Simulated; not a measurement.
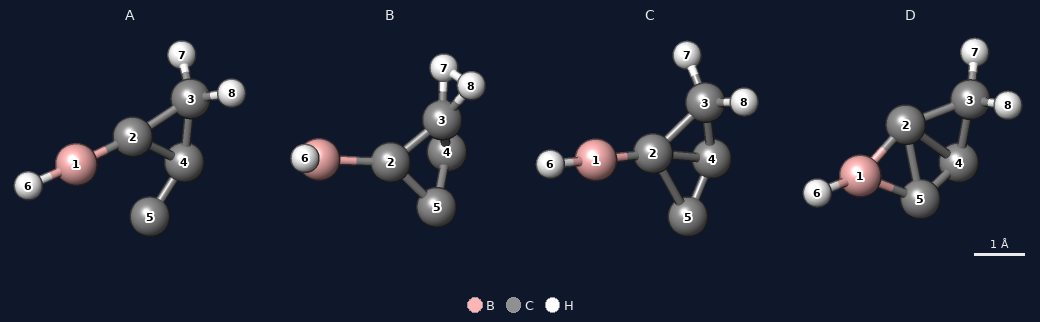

4 geometries from one relaxation of C4H3B, in shuffled order. Style: ball-and-stick. Shown at a tilt.

It is one of the separated reactants of a reaction.

Theory: RKS PBE-D4/def2-SVP. (force threshold 0.03 eV/Å; at most 250 steps)

Question: Put them in the order of the run, from the start to the converged end.

Answer: B, C, A, D. They are steps 0, 6, 14, 26, at +149.5 kcal/mol, +28.8 kcal/mol, +22.1 kcal/mol relative to the last. The atom that moves furthest after the best rigid fit is C5 (0.82 Å). By element the largest moves are C 0.82 Å, H 0.80 Å, B 0.56 Å. Some distances before and after: B1–C5 2.795 → 1.548 Å, H7–H8 0.848 → 1.839 Å, C3–C5 1.826 → 2.270 Å, C2–C5 1.459 → 1.607 Å. New bonds form: B1–C5 (2.79 → 1.55 Å). Bond angles that change, for instance: B1–C2–C5 139.5° → 60.7°, H7–C3–H8 46.6° → 112.6°, C2–B1–H6 119.5° → 147.1°. Groups turn about C2–C5 by about 25°. After 26 geometry steps the energy has fallen by 149.5 kcal/mol. The largest force component goes from 7.3 to 0.016 eV/Å. Cost: 33 s on 2 threads of Arm Neoverse V1, with other jobs on the host.
